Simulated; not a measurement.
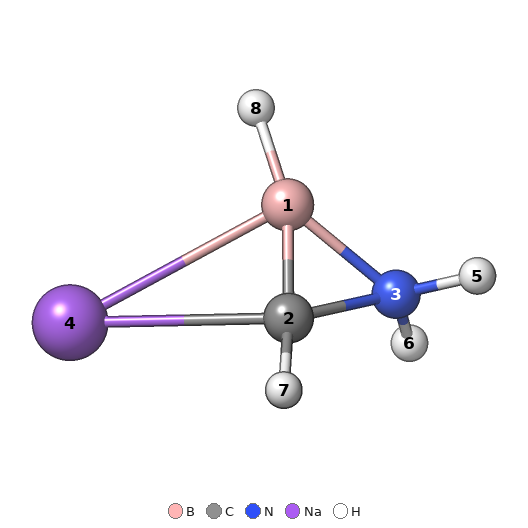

The atoms are numbered. The species has charge +1 and is a spin singlet. Computed geometry: PBE-D4/def2-SVP optimisation. No frequency run is at hand to confirm it as a minimum.

> Describe the coordination of atom 2.

C2 has 4 neighbours (B1 at 1.41, N3 at 1.50, Na4 at 2.54, H7 at 1.10 Å); the arrangement is see-saw.

> Which bond is the longest?

B1–Na4, 2.742 Å.

> What is the dihedral angle Na4–B1–C2–N3?

135° in size, that is anticlinal.

Cost: the calculation behind this (8 atoms in its input) needed 44 s (wall time) on 2 threads of Arm Neoverse V1. The host was shared, and the program was a development build.
